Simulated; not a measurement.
## Sc2NF2 monolayer: vibrational entropy S against temperature, fitted and tested on a withheld row

System: Sc2NF2 monolayer, 1 N, 2 Sc and 2 F in the cell. Cell as run: a = 3.197, b = 3.197, c = 33.200 Å, angles 90.0, 90.0, 120.0°, 5 atoms. From the study “Lattice dynamics of Sc2NF2 monolayer”.

Method: DFT PBE, scalar-relativistic, plane waves, PAW; PAW set soft_1. Settings shared by all rows: cutoff 420 eV, 12×12×1 k-mesh, 6×6×1 q-mesh, Methfessel-Paxton occupations, smearing width 0.2 eV, PAW set soft 1. Values taken over the cell's volume include its vacuum. The program's warnings: symmetry narrowed by fft grid. The phonon runs are without spin polarisation, although the cell has an odd electron count. In a sheet or slab the interpolated bending branch near Γ is rough, since the rotational sum rule isn't imposed. The starting cell was built on a prototype and not taken from a measurement. These are harmonic frequencies at zero temperature: anharmonic shifts, linewidths and thermal expansion are left out.

Harmonic thermodynamic functions per atom, from the density of states. Interpolated from a 6×6×1 q mesh.

Results; the value marked ? is withheld:

```csv
temperature (K),vibrational entropy S (J/mol-atom/K)
0,0.00
100,3.53
200,12.06
300,19.70
400,?
500,30.97
600,35.24
700,38.92
800,42.14
900,45.01
1000,47.58
```

Q: What vibrational entropy S should the row at temperature = 400 K hold? Fit a suitable law to the other rows.

**Law.** At high temperature the harmonic entropy is S = 3R [ln(T/θ₀) + 1] + b/T², with kθ₀ the geometric mean of ħω, so S − 3R ln T is a straight line in 1/T² (3R = 24.943 J/(mol K), T in K). Only rows from 300 K up are used. In symbols, S − 3R ln T = c0 + c1 (10⁴/T²), with vibrational entropy S in J/mol-atom/K.

**Fit.** Least squares on 7 rows: the means are 0.0338953 for 10⁴/T² and -124.201 for S − 3R ln T; the sums about the means are Sxx = 0.00758787 and Sxy = 0.16105. So c1 = Sxy/Sxx = 21.2247 and c0 = -124.201 − c1 × 0.0338953 = -124.92.

```csv
temperature (K),10⁴/T²,S − 3R ln T,computed,fit,computed − fit
300,0.11111,-122.5717,19.70,19.710,-0.010
500,0.04,-124.0435,30.97,30.942,0.028
600,0.027778,-124.3212,35.24,35.231,0.009
700,0.020408,-124.4862,38.92,38.919,0.001
800,0.015625,-124.5969,42.14,42.149,-0.009
900,0.012346,-124.6649,45.01,45.017,-0.007
1000,0.01,-124.7229,47.58,47.595,-0.015
```

The intercept is 3R (1 − ln θ₀), so θ₀ = exp(1 − c0/3R) = 407 K, or 283 cm⁻¹.

**Prediction.** At temperature = 400 K, 10⁴/T² = 0.0625, the fit gives S − 3R ln T = -123.5935, so the law predicts 25.854 J/mol-atom/K. The computed value is 25.88 J/mol-atom/K, 0.026 above the prediction (0.1 % of it). The row lies between fitted rows, so this is an interpolation.

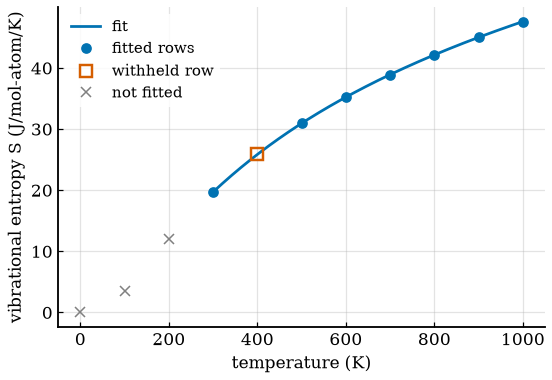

The rows, the fitted law and the withheld row.

Cost of the run (DFPT phonons, PBE, Sc2NF2, 5 atoms, k-mesh 12×12×1, cutoff 420 eV, q-mesh 6×6×1): 28 min of wall time on 4 threads of Arm Neoverse V1, shared host.

[Logs are printed without paths, hosts, clocks, repeated set-up lines and the standing remarks that a program may print on its own settings, such as how far it seeks lower states.]

[Hosts, paths, dates, database ids (printed as entryN), source tags and the programs' standing remarks are cut or masked in the printed files.]
